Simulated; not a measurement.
# W2Br: one candidate structure, part 2 of 3

Aim: relax W2Br from this start, Fe2P type (P-62m, No. 189), and see where it ends.

DFT PBE, scalar-relativistic, plane waves, PAW. Earlier steps stand in the parts before.

### 3 Rough relaxation on the coarse mesh

input.yaml: that of step 2 with these lines changed.

```diff
@@ -28 +28,6 @@
   eigenvalues: true
+relax:
+  adjacent_minimum: "off"
+  f_tol: 0.04
+  max_steps: 70
+  cell: { stress_tol: 0.4 }
```

Command:

```console
dft run input.yaml --threads 1 --pin off --max-ram 2560MiB --backend cpu --events-out ev --progress --plain --runs-dir out
```

The program printed:

```text
Warning: RAYON_NUM_THREADS=1 ignored (pool sized by the plan → 1); use --threads N
Engine: dft, aarch64-unknown-linux-gnu
[... 4 set-up lines as earlier in the session ...]
  parameter kappa = 0.804
  parameter beta = 0.06672455060314922
  exchange = pbe_x(kappa = kappa, mu = beta*pi^2/3)
  correlation = pbe_c(beta = beta)
Crystal: 9 atoms, lattice volume = 159.926 Å³
Basis set: ecut = 420 eV, 3121 PW (Γ), exchange–correlation on 96×96×54 points (8 copies of the dense FFT grid, shifted against one another)
Bands: 63, of which v1, the nominal top of the filled ones, is band 53 counted from 1 (52 counted from 0)
[... 2 set-up lines as earlier in the session ...]
k-points: 9 of 36 (time reversal used)
Non-local potential: W, projectors of the file, l = 0: 3, l = 1: 2, l = 2: 2, l = 3: 1
Non-local potential: Br, projectors of the file, l = 0: 2, l = 1: 2, l = 2: 2
PAW form: soft (Blöchl's): semilocal exchange-correlation on the pseudo side does not see the compensation charge
PAW one-centre angular grid: W, 590 points (default); XC on 64 Gauss nodes
PAW one-centre angular grid: Br, 110 points (default); XC on 64 Gauss nodes
Initial density: superposition of atomic densities (neutral atoms: chi_scale 0, normalization atom), corrected by the library's trained network
Initial wavefunctions: pseudopotential atomic-orbital guess
Functional: x = pbe(κ = 0.804, μ = 0.2195149727645171), c = pbe(β = 0.06672455060314922)
SCF iter   1: F=—  HF=-70642.364192 eV  |F-HF|=—  |Δ(HF+E_count)|=         —  Δρ=8.90e-3  dr2=1.86e-1  ethr=1.77e-3  ⟨swp⟩=6.7  Hψ=2397  notcnv=0
preconditioner: auto → Kerker (q_TF=auto, 2.544 Å⁻¹)  [metal: Δε(μ)=0.022 eV  Ē_g=6.677 eV  σ=0.100 eV  W_gap=0.13  n_scr=44 (ndim 8)  ℏωp=22.2 eV  f_vac=0.000  D(μ)=12.52/eV (n_scr^D=142)]
SCF iter   2: F=—  HF=-70642.347740 eV  |F-HF|=—  |Δ(HF+E_count)|=   1.65e-2  Δρ=4.83e-3  dr2=5.33e-2  ethr=1.77e-4  ⟨swp⟩=1.9  Hψ=706  notcnv=0
SCF iter   3: F=—  HF=-70642.338981 eV  |F-HF|=—  |Δ(HF+E_count)|=   8.76e-3  Δρ=9.78e-4  dr2=2.01e-3  ethr=5.07e-5  ⟨swp⟩=2.0  Hψ=755  notcnv=0
SCF iter   4: F=—  HF=-70642.338622 eV  |F-HF|=—  |Δ(HF+E_count)|=   3.59e-4  Δρ=2.64e-4  dr2=1.99e-4  ethr=1.91e-6  ⟨swp⟩=2.0  Hψ=793  notcnv=0
SCF iter   5: F=—  HF=-70642.338588 eV  |F-HF|=—  |Δ(HF+E_count)|=   3.40e-5  Δρ=5.87e-5  dr2=7.69e-6  ethr=1.90e-7  ⟨swp⟩=2.0  Hψ=769  notcnv=0
SCF iter   6: F=—  HF=-70642.338607 eV  |F-HF|=—  |Δ(HF+E_count)|=   1.85e-5  Δρ=1.37e-5  dr2=3.65e-7  ethr=7.33e-9  ⟨swp⟩=2.1  Hψ=927  notcnv=0
SCF iter   7: F=-70642.338607 eV  HF=-70642.338607 eV  |F-HF|=4.77e-9  |Δ(HF+E_count)|=   3.56e-8  Δρ=2.55e-6  dr2=1.10e-8  ethr=9.52e-11  ⟨swp⟩=11.4  Hψ=2591  notcnv=0
SCF 1 converged in 7 iterations: F = -70642.338607 eV  dr2 = 1.10e-8
relax step   1: F+E_penalty+E_count = -70642.33860654 eV  Δ(F+E_penalty+E_count) = +0.000e0 eV  max|allowed force component| = 6.764e-1 eV/Å  Δτ_max = 0.0000 Å  P = -9.341 GPa  Ω = 159.926 Å³  (7 SCF iters, dr2 threshold 1.00e-7 eV, accepted)
Crystal: 9 atoms, lattice volume = 147.904 Å³
Basis set: ecut = 420 eV, 2905 PW (Γ), exchange–correlation on 96×96×54 points (8 copies of the dense FFT grid, shifted against one another)
Initial density: handed on by an earlier stage of this run
Initial wavefunctions: those handed on with the density
iter 1 solved again at ethr=2.35e-4 eV; its pass at ethr=3.10e-3 eV (dr2=2.47e-1 eV) is discarded
SCF iter   1: F=—  HF=-70643.663732 eV  |F-HF|=—  |Δ(HF+E_count)|=         —  Δρ=1.16e-2  dr2=2.46e-1  ethr=2.35e-4  ⟨swp⟩=1.7  Hψ=3170  notcnv=0
preconditioner: auto → Kerker (q_TF=auto, 2.577 Å⁻¹)  [metal: Δε(μ)=0.030 eV  Ē_g=7.168 eV  σ=0.100 eV  W_gap=0.17  n_scr=44 (ndim 8)  ℏωp=23.1 eV  f_vac=0.000  D(μ)=4.83/eV (n_scr^D=32)]
SCF iter   2: F=—  HF=-70643.624981 eV  |F-HF|=—  |Δ(HF+E_count)|=   3.88e-2  Δρ=6.47e-3  dr2=7.09e-2  ethr=2.34e-4  ⟨swp⟩=1.8  Hψ=591  notcnv=0
SCF iter   3: F=—  HF=-70643.607196 eV  |F-HF|=—  |Δ(HF+E_count)|=   1.78e-2  Δρ=9.11e-4  dr2=1.14e-3  ethr=6.75e-5  ⟨swp⟩=2.0  Hψ=790  notcnv=0
SCF iter   4: F=—  HF=-70643.606975 eV  |F-HF|=—  |Δ(HF+E_count)|=   2.21e-4  Δρ=1.58e-4  dr2=4.56e-5  ethr=1.09e-6  ⟨swp⟩=2.0  Hψ=835  notcnv=0
SCF iter   5: F=—  HF=-70643.606982 eV  |F-HF|=—  |Δ(HF+E_count)|=   7.25e-6  Δρ=3.72e-5  dr2=2.64e-6  ethr=4.34e-8  ⟨swp⟩=2.7  Hψ=991  notcnv=0
SCF iter   6: F=-70643.606982 eV  HF=-70643.606982 eV  |F-HF|=4.94e-8  |Δ(HF+E_count)|=   5.40e-7  Δρ=7.32e-6  dr2=9.34e-8  ethr=8.57e-10  ⟨swp⟩=8.6  Hψ=2543  notcnv=0
SCF 2 converged in 6 iterations: F = -70643.606982 eV  dr2 = 9.34e-8
relax step   2: F+E_penalty+E_count = -70643.60698158 eV  Δ(F+E_penalty+E_count) = -1.268e0 eV  max|allowed force component| = 6.404e-1 eV/Å  Δτ_max = 0.0506 Å  P = +3.054 GPa  Ω = 147.904 Å³  energy of the carried Pulay correction = +3.161e-3 eV  (6 SCF iters, dr2 threshold 9.00e-7 eV, accepted)
Crystal: 9 atoms, lattice volume = 149.465 Å³
Basis set: ecut = 420 eV, 2919 PW (Γ), exchange–correlation on 96×96×54 points (8 copies of the dense FFT grid, shifted against one another)
iter 1 solved again at ethr=8.02e-5 eV; its pass at ethr=3.10e-3 eV (dr2=8.42e-2 eV) is discarded
SCF iter   1: F=—  HF=-70643.975680 eV  |F-HF|=—  |Δ(HF+E_count)|=         —  Δρ=7.04e-3  dr2=8.50e-2  ethr=8.02e-5  ⟨swp⟩=2.0  Hψ=3235  notcnv=0
preconditioner: auto → Resta (q_TF=auto, 2.572 Å⁻¹)  ε∞=11.0  [insulator: Δε(μ)=0.163 eV  Ē_g=7.259 eV  σ=0.100 eV  W_gap=0.53  n_scr=44 (ndim 8)  ℏωp=22.9 eV  f_vac=0.000  D(μ)=5.09/eV (n_scr^D=44)  ε∞_Penn≈11.0]
SCF iter   2: F=—  HF=-70643.962569 eV  |F-HF|=—  |Δ(HF+E_count)|=   1.31e-2  Δρ=3.92e-3  dr2=2.34e-2  ethr=8.02e-5  ⟨swp⟩=1.3  Hψ=572  notcnv=0
SCF iter   3: F=—  HF=-70643.956727 eV  |F-HF|=—  |Δ(HF+E_count)|=   5.84e-3  Δρ=4.70e-4  dr2=3.69e-4  ethr=2.23e-5  ⟨swp⟩=2.1  Hψ=779  notcnv=0
SCF iter   4: F=—  HF=-70643.956644 eV  |F-HF|=—  |Δ(HF+E_count)|=   8.22e-5  Δρ=9.73e-5  dr2=1.55e-5  ethr=3.52e-7  ⟨swp⟩=2.6  Hψ=827  notcnv=0
iter 5 did not close the SCF: its close was put off for the readings that it lacked (scf_convergence_deferred on its scf_iter line)
SCF iter   5: F=-70643.956643 eV  HF=-70643.956643 eV  |F-HF|=4.65e-8  |Δ(HF+E_count)|=   1.28e-6  Δρ=1.89e-5  dr2=4.09e-7  ethr=1.48e-8  ⟨swp⟩=2.2  Hψ=932  notcnv=0
SCF iter   6: F=-70643.956643 eV  HF=-70643.956643 eV  |F-HF|=1.73e-9  |Δ(HF+E_count)|=   1.32e-8  Δρ=3.00e-6  dr2=1.04e-8  ethr=3.90e-10  ⟨swp⟩=4.8  Hψ=2351  notcnv=0
SCF 3 converged in 6 iterations: F = -70643.956643 eV  dr2 = 1.04e-8
relax step   3: F+E_penalty+E_count = -70643.95664317 eV  Δ(F+E_penalty+E_count) = -3.497e-1 eV  max|allowed force component| = 1.985e-1 eV/Å  Δτ_max = 0.0468 Å  P = +2.412 GPa  Ω = 149.465 Å³  energy of the carried Pulay correction = +2.737e-3 eV  (6 SCF iters, dr2 threshold 9.00e-7 eV, accepted)
Crystal: 9 atoms, lattice volume = 151.934 Å³
Basis set: ecut = 420 eV, 2991 PW (Γ), exchange–correlation on 96×96×54 points (8 copies of the dense FFT grid, shifted against one another)
iter 1 solved again at ethr=6.53e-6 eV; its pass at ethr=3.10e-3 eV (dr2=6.86e-3 eV) is discarded
SCF iter   1: F=—  HF=-70643.970946 eV  |F-HF|=—  |Δ(HF+E_count)|=         —  Δρ=1.73e-3  dr2=6.13e-3  ethr=6.53e-6  ⟨swp⟩=2.6  Hψ=2785  notcnv=0
preconditioner: auto → Kerker (q_TF=auto, 2.565 Å⁻¹)  [metal: Δε(μ)=0.146 eV  Ē_g=7.151 eV  σ=0.100 eV  W_gap=0.49  n_scr=44 (ndim 8)  ℏωp=22.7 eV  f_vac=0.000  D(μ)=5.51/eV (n_scr^D=44)]
SCF iter   2: F=—  HF=-70643.969666 eV  |F-HF|=—  |Δ(HF+E_count)|=   1.28e-3  Δρ=9.77e-4  dr2=1.99e-3  ethr=5.83e-6  ⟨swp⟩=1.4  Hψ=595  notcnv=0
SCF iter   3: F=—  HF=-70643.969116 eV  |F-HF|=—  |Δ(HF+E_count)|=   5.51e-4  Δρ=1.56e-4  dr2=3.52e-5  ethr=1.90e-6  ⟨swp⟩=2.1  Hψ=823  notcnv=0
SCF iter   4: F=—  HF=-70643.969130 eV  |F-HF|=—  |Δ(HF+E_count)|=   1.42e-5  Δρ=5.65e-5  dr2=8.13e-6  ethr=3.36e-8  ⟨swp⟩=2.4  Hψ=1048  notcnv=0
iter 5 did not close the SCF: its close was put off for the readings that it lacked (scf_convergence_deferred on its scf_iter line)
SCF iter   5: F=-70643.969128 eV  HF=-70643.969128 eV  |F-HF|=1.36e-7  |Δ(HF+E_count)|=   1.97e-6  Δρ=1.15e-5  dr2=2.88e-7  ethr=7.75e-9  ⟨swp⟩=2.1  Hψ=808  notcnv=0
SCF iter   6: F=-70643.969128 eV  HF=-70643.969128 eV  |F-HF|=9.68e-9  |Δ(HF+E_count)|=   7.21e-8  Δρ=2.59e-6  dr2=1.56e-8  ethr=2.74e-10  ⟨swp⟩=4.3  Hψ=2162  notcnv=0
SCF 4 converged in 6 iterations: F = -70643.969128 eV  dr2 = 1.56e-8
relax step   4: F+E_penalty+E_count = -70643.96912776 eV  Δ(F+E_penalty+E_count) = -1.248e-2 eV  max|allowed force component| = 7.444e-2 eV/Å  Δτ_max = 0.0070 Å  P = -1.010 GPa  Ω = 151.934 Å³  energy of the carried Pulay correction = +2.074e-3 eV  (6 SCF iters, dr2 threshold 9.00e-7 eV, accepted)
Crystal: 9 atoms, lattice volume = 151.183 Å³
Basis set: ecut = 420 eV, 2943 PW (Γ), exchange–correlation on 96×96×54 points (8 copies of the dense FFT grid, shifted against one another)
iter 1 solved again at ethr=4.20e-6 eV; its pass at ethr=3.10e-3 eV (dr2=4.41e-3 eV) is discarded
SCF iter   1: F=—  HF=-70643.973227 eV  |F-HF|=—  |Δ(HF+E_count)|=         —  Δρ=1.07e-3  dr2=4.17e-3  ethr=4.20e-6  ⟨swp⟩=3.3  Hψ=2576  notcnv=0
preconditioner: auto → Kerker (q_TF=auto, 2.567 Å⁻¹)  [metal: Δε(μ)=0.144 eV  Ē_g=7.176 eV  σ=0.100 eV  W_gap=0.48  n_scr=44 (ndim 8)  ℏωp=22.8 eV  f_vac=0.000  D(μ)=5.75/eV (n_scr^D=44)]
SCF iter   2: F=—  HF=-70643.972728 eV  |F-HF|=—  |Δ(HF+E_count)|=   4.99e-4  Δρ=5.77e-4  dr2=1.26e-3  ethr=3.97e-6  ⟨swp⟩=1.0  Hψ=567  notcnv=0
SCF iter   3: F=—  HF=-70643.972452 eV  |F-HF|=—  |Δ(HF+E_count)|=   2.75e-4  Δρ=9.61e-5  dr2=3.86e-5  ethr=1.20e-6  ⟨swp⟩=2.0  Hψ=727  notcnv=0
SCF iter   4: F=—  HF=-70643.972464 eV  |F-HF|=—  |Δ(HF+E_count)|=   1.17e-5  Δρ=2.16e-5  dr2=7.68e-7  ethr=3.68e-8  ⟨swp⟩=2.0  Hψ=798  notcnv=0
iter 5 did not close the SCF: its close was put off for the readings that it lacked (scf_convergence_deferred on its scf_iter line)
SCF iter   5: F=-70643.972464 eV  HF=-70643.972464 eV  |F-HF|=4.27e-8  |Δ(HF+E_count)|=   1.89e-7  Δρ=4.23e-6  dr2=5.71e-8  ethr=7.32e-10  ⟨swp⟩=2.3  Hψ=836  notcnv=0
SCF iter   6: F=-70643.972464 eV  HF=-70643.972464 eV  |F-HF|=2.18e-10  |Δ(HF+E_count)|=   7.41e-9  Δρ=1.01e-6  dr2=1.07e-9  ethr=5.44e-11  ⟨swp⟩=3.2  Hψ=1964  notcnv=0
SCF 5 converged in 6 iterations: F = -70643.972464 eV  dr2 = 1.07e-9
relax step   5: F+E_penalty+E_count = -70643.97246378 eV  Δ(F+E_penalty+E_count) = -3.336e-3 eV  max|allowed force component| = 3.203e-2 eV/Å  Δτ_max = 0.0111 Å  P = +0.095 GPa  Ω = 151.183 Å³  energy of the carried Pulay correction = +2.275e-3 eV  (6 SCF iters, dr2 threshold 9.00e-7 eV, accepted)
Basis set: ecut = 420 eV, 2943 PW (Γ), exchange–correlation on 90×90×60 points (8 copies of the dense FFT grid, shifted against one another)
Initial wavefunctions: pseudopotential atomic-orbital guess (no wavefunctions were taken with the density)
iter 1 solved again at ethr=1.62e-7 eV; its pass at ethr=3.10e-3 eV (dr2=1.70e-4 eV) is discarded
SCF iter   1: F=—  HF=-70643.970691 eV  |F-HF|=—  |Δ(HF+E_count)|=         —  Δρ=2.44e-4  dr2=7.51e-6  ethr=1.62e-7  ⟨swp⟩=4.2  Hψ=4063  notcnv=0
preconditioner: auto → Kerker (q_TF=auto, 2.567 Å⁻¹)  [metal: Δε(μ)=0.146 eV  Ē_g=7.179 eV  σ=0.100 eV  W_gap=0.49  n_scr=44 (ndim 8)  ℏωp=22.8 eV  f_vac=0.000  D(μ)=5.67/eV (n_scr^D=44)]
SCF iter   2: F=—  HF=-70643.970726 eV  |F-HF|=—  |Δ(HF+E_count)|=   3.48e-5  Δρ=1.27e-4  dr2=2.04e-6  ethr=7.15e-9  ⟨swp⟩=2.4  Hψ=878  notcnv=0
SCF iter   3: F=—  HF=-70643.970749 eV  |F-HF|=—  |Δ(HF+E_count)|=   2.34e-5  Δρ=4.48e-6  dr2=7.18e-9  ethr=1.94e-9  ⟨swp⟩=3.0  Hψ=1101  notcnv=0
iter 4 did not close the SCF: its close was put off for the readings that it lacked (scf_convergence_deferred on its scf_iter line)
SCF iter   4: F=-70643.970749 eV  HF=-70643.970749 eV  |F-HF|=2.04e-10  |Δ(HF+E_count)|=   2.84e-9  Δρ=6.09e-7  dr2=2.98e-10  ethr=6.84e-12  ⟨swp⟩=2.4  Hψ=823  notcnv=0
iter 5 did not close the SCF: its close was put off for the readings that it lacked (scf_convergence_deferred on its scf_iter line)
SCF iter   5: F=-70643.970749 eV  HF=-70643.970749 eV  |F-HF|=1.46e-11  |Δ(HF+E_count)|=  2.91e-10  Δρ=8.97e-8  dr2=9.82e-12  ethr=1.00e-12  ⟨swp⟩=1.9  Hψ=674  notcnv=0
SCF iter   6: F=-70643.970749 eV  HF=-70643.970749 eV  |F-HF|=0.00e0  |Δ(HF+E_count)|=  1.46e-11  Δρ=1.62e-8  dr2=2.93e-13  ethr=1.00e-12  ⟨swp⟩=2.7  Hψ=1485  notcnv=0
SCF 6 converged in 6 iterations: F = -70643.970749 eV  dr2 = 2.93e-13
relax step   6: F+E_penalty+E_count = -70643.97074919 eV  Δ(F+E_penalty+E_count) = +1.715e-3 eV  max|allowed force component| = 3.203e-2 eV/Å  Δτ_max = 0.0000 Å  P = +0.090 GPa  Ω = 151.183 Å³  stress off target by 1.09e-1 GPa  SCF on the basis re-selected at this cell (its energy is not comparable with the rows above)  (6 SCF iters)
basis re-selected at this cell: Δ(F+E_penalty+E_count) = +1.715e-3 eV, ΔP = -0.005 GPa vs the last step (what re-selecting the basis moved, of the pressure what is left beyond the Pulay correction that the steps carried, after the strain that the cell walked since its last selection, with what the two solves' SCF thresholds leave and, on support functions, any second-order correction that the steps lacked; it is no measure of the basis error at this ecutwfc). The dense FFT grid was sized anew with the basis: this SCF ran on 45×45×30 points, the steps before it on 48×48×27, so part of this shift can come from that change (see relax.cell in the input reference). This SCF's stress stands 1.09e-1 GPa from its target on what of the cell is left free (relax.cell.stress_tol is 4.00e-1 GPa) and its largest allowed force component is 3.20e-2 eV/Å (relax.f_tol is 4.00e-2 eV/Å): within both
SCF converged after 6 iterations
Free energy (F): -70643.970749 eV
Harris-Foulkes:  -70643.970749 eV  (|F-HF|=0.00e0)
Internal energy: -70643.942427 eV  (E = F + TS)
E sigma→0 (E₀):  -70643.956588 eV
Entropy (-TS):   -0.028322 eV (-3.147 meV/atom)
Fermi energy:    18.643805 eV
--- Per-component energies (eV) ---
  E_band       = -630.185264
  E_kinetic    = 3108.733397
  E_local      = -4839.056289  (includes V_loc(G=0)·N_el)
  E_nonlocal   = 223.710297
  E_hartree    = 1703.722239
  E_xc         = -2390.922184
  E_vxc        = -1740.267135  (∫ρ·V_xc dr)
  E_paw        = -58120.414846  (= ΣΔE_a)
  E_vpaw       = -790.749671  (= ΣTr[D̂ρ^β])
  E_aug_tail   = -0.000328  (compensation charges beyond the density's cutoff)
  E_ewald      = -10329.714713
  E_smearing   = -0.028322  (= −TS)
  E_closure    = -0.000000  (closes the sum)
  Σ components = -70643.970749   (vs F -70643.970749, Δ=0.00e0)
--- Forces (eV/Å), atoms counted from 1 ---
  atom   1  W     -0.00434926    -0.00000000     0.00000000
  atom   2  W      0.00217463     0.00376657     0.00000000
  atom   3  W      0.00217463    -0.00376657     0.00000000
  atom   4  W     -0.03202506    -0.00000000     0.00000000
  atom   5  W      0.01601253     0.02773451     0.00000000
  atom   6  W      0.01601253    -0.02773451     0.00000000
  atom   7  Br     0.00000000     0.00000000     0.00000000
  atom   8  Br     0.00000000     0.00000000     0.00000000
  atom   9  Br    -0.00000000    -0.00000000     0.00000000
  max |Σ_I F_I| component: 1.55e-17 eV/Å
--- Stress (GPa, compression-positive) ---
        0.109209      -0.000000       0.000000
       -0.000000       0.109209       0.000000
        0.000000       0.000000       0.052021
  P = ⅓ Tr σ = 0.0901 GPa (0.901 kbar)
--- Band table (eV; the first three rows and the last of 9) ---
  k-point 0: bands = ["-55.5279", "-55.5222", "-55.5222", "-55.2351", "-55.2137", "-55.2137", "-19.9483", "-19.8644", "-19.8644", "-19.8567", "-19.8231", "-19.7337", "-19.7337", "-19.7038", "-19.6868", "-19.6868", "-19.6508", "-19.6508", "-19.4806", "-19.4738", "-19.4738", "-19.4359", "-19.4359", "-19.4016", "-0.7510", "-0.1660", "0.1498", "10.0095", "10.0095", "10.2049", "10.3139", "10.3139", "11.0040", "11.2439", "11.2439", "11.8662", "14.0001", "15.0033", "15.1477", "15.1477", "15.6510", "15.6510", "15.8350", "15.8350", "16.4189", "16.7523", "16.7523", "17.9136", "17.9136", "18.2363", "18.3223", "18.5884", "18.5884", "19.3259", "19.8271", "20.1054", "20.1713", "20.1713", "20.4714", "20.4714", "21.1348", "21.1348", "21.1836"]
  k-point 1: bands = ["-55.5272", "-55.5221", "-55.5221", "-55.2357", "-55.2136", "-55.2136", "-19.9257", "-19.8840", "-19.8840", "-19.8368", "-19.8054", "-19.8054", "-19.7730", "-19.7378", "-19.7135", "-19.7135", "-19.5610", "-19.5610", "-19.5005", "-19.4563", "-19.4563", "-19.4530", "-19.4284", "-19.4284", "-0.5957", "-0.1627", "0.1258", "9.8651", "10.2470", "10.2470", "10.4741", "10.4741", "10.6594", "11.0799", "11.0799", "11.0955", "14.9596", "14.9596", "15.2148", "15.2148", "15.3341", "16.2316", "16.3522", "16.5076", "16.5076", "17.0818", "17.0818", "17.5174", "17.5174", "17.8917", "18.2435", "18.6077", "18.6077", "19.0045", "19.6015", "20.1028", "20.1028", "20.2474", "20.6138", "20.6138", "20.8120", "20.9503", "21.2880"]
  k-point 2: bands = ["-55.5265", "-55.5221", "-55.5221", "-55.2363", "-55.2136", "-55.2136", "-19.9021", "-19.9021", "-19.8695", "-19.8558", "-19.8558", "-19.8185", "-19.8142", "-19.7124", "-19.7124", "-19.6847", "-19.5298", "-19.5231", "-19.5207", "-19.5207", "-19.4512", "-19.4512", "-19.4099", "-19.4099", "-0.3978", "-0.1967", "0.1021", "9.7423", "9.7485", "10.4935", "10.4935", "10.6318", "10.6318", "10.9553", "10.9553", "11.1874", "14.7599", "14.7599", "15.2103", "15.2103", "16.1839", "16.6510", "16.6510", "17.0399", "17.0399", "17.0789", "17.1890", "17.7330", "17.8374", "17.8374", "18.1293", "18.3120", "18.3120", "18.3181", "19.3857", "19.5260", "19.8908", "19.8908", "20.8806", "20.8806", "21.4131", "21.4131", "21.5393"]
  k-point 8: bands = ["-55.5243", "-55.5243", "-55.5221", "-55.2361", "-55.2137", "-55.2137", "-19.9260", "-19.8845", "-19.8562", "-19.8562", "-19.8332", "-19.8332", "-19.7617", "-19.7617", "-19.7171", "-19.6367", "-19.6067", "-19.6067", "-19.4995", "-19.4444", "-19.4441", "-19.4441", "-19.4162", "-19.4162", "-0.3826", "-0.0303", "-0.0303", "8.8988", "9.8823", "9.8823", "10.6273", "10.6273", "10.7830", "10.9698", "10.9698", "11.4017", "15.3448", "15.7673", "15.8910", "15.8910", "16.0484", "16.0484", "16.2809", "17.0747", "17.0747", "17.2670", "17.2670", "17.5106", "17.6581", "17.9963", "17.9963", "18.6424", "18.6424", "19.1274", "19.8090", "19.8090", "19.9618", "20.0823", "20.0823", "20.6017", "20.7037", "20.7951", "21.3293"]
--- Relaxed structure (5 steps of the walk, 5 accepted, 1 SCFs on fresh bases) ---
  F+E_penalty+E_count = -70643.97074919 eV   max|allowed force component| = 3.203e-2 eV/Å   (the final SCF, on the basis selected at the relaxed cell)
  cell:  # Å, volume = 151.1825 Å³
    - [6.392664400111585, 5.4200048069753885e-11, 0.0]
    - [-3.196332200102731, 5.53620976833794, 0.0]
    - [0.0, 0.0, 4.271762611540281]
  atoms:
    - { symbol: W, position: [0.261239406911228, 3.027465819074312e-19, 0.0] }
    - { symbol: W, position: [0.738760593088772, 0.7387605930887721, 0.0] }
    - { symbol: W, position: [0.0, 0.26123940691122793, 0.0] }
    - { symbol: W, position: [0.604374811163868, 5.082905496482967e-19, 0.5] }
    - { symbol: W, position: [0.39562518883613196, 0.395625188836132, 0.5] }
    - { symbol: W, position: [-1.1102230246251565e-16, 0.604374811163868, 0.5] }
    - { symbol: Br, position: [0.33333333333333326, 0.6666666666666667, 0.0] }
    - { symbol: Br, position: [0.6666666666666667, 0.33333333333333337, 0.0] }
    - { symbol: Br, position: [2.736110521172702e-19, 2.287883735155842e-19, 0.5] }
```

Run time: 58 s. Hardware: 1 thread of Arm Neoverse V2, shared host; peak memory 0.39 GiB.

Step by step:

```csv
step,energy from step 1 (eV/cell),largest force component (eV/Å),pressure (GPa),volume (Å³)
1,0.0000,0.6764,-9.34,159.93
2,-1.2684,0.6404,3.05,147.90
3,-1.6180,0.1985,2.41,149.47
4,-1.6305,0.0744,-1.01,151.93
5,-1.6339,0.0320,0.09,151.18
6,-1.6321,0.0320,0.09,151.18
```

Step 1 is the start. Step 6 repeats the geometry before it on a plane-wave basis chosen anew for that cell, so its energy need not be comparable with the rows above.

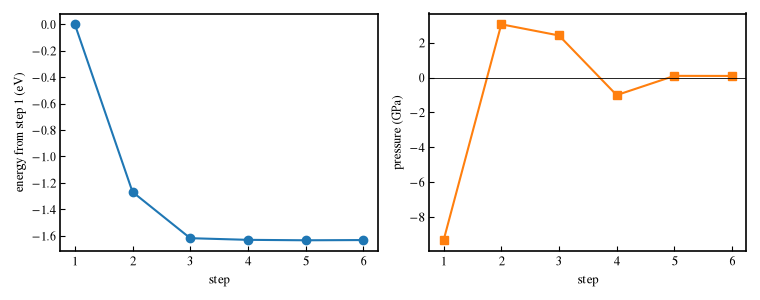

Energy and pressure along the relaxation.

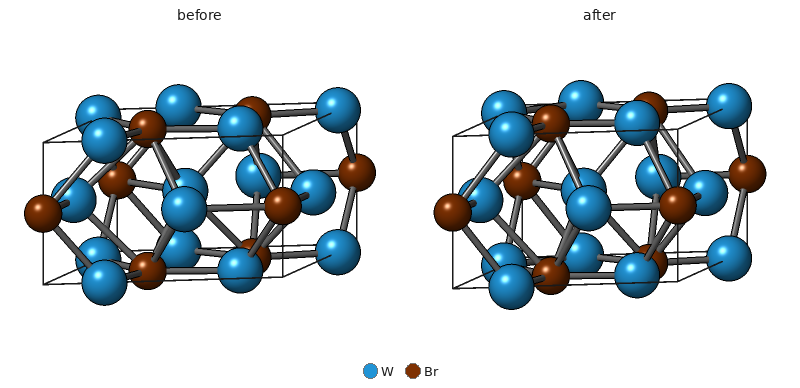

Before and after, at one scale.

|  | before | after | change |
| --- | --- | --- | --- |
| a (Å) | 6.810 | 6.393 | -6.1 % |
| b (Å) | 6.810 | 6.393 | -6.1 % |
| c (Å) | 3.982 | 4.272 | +7.3 % |
| volume (Å³/atom) | 17.77 | 16.80 | -5.5 % |
| shortest distance (Å) | 2.574 | 2.395 | -7.0 % |
| space group (0.01 Å) | P-62m | P-62m | same |

Forces and stress were held to the start's 12 operations: a distortion of lower symmetry was not tested.

(Continued in part 3 of 3.)
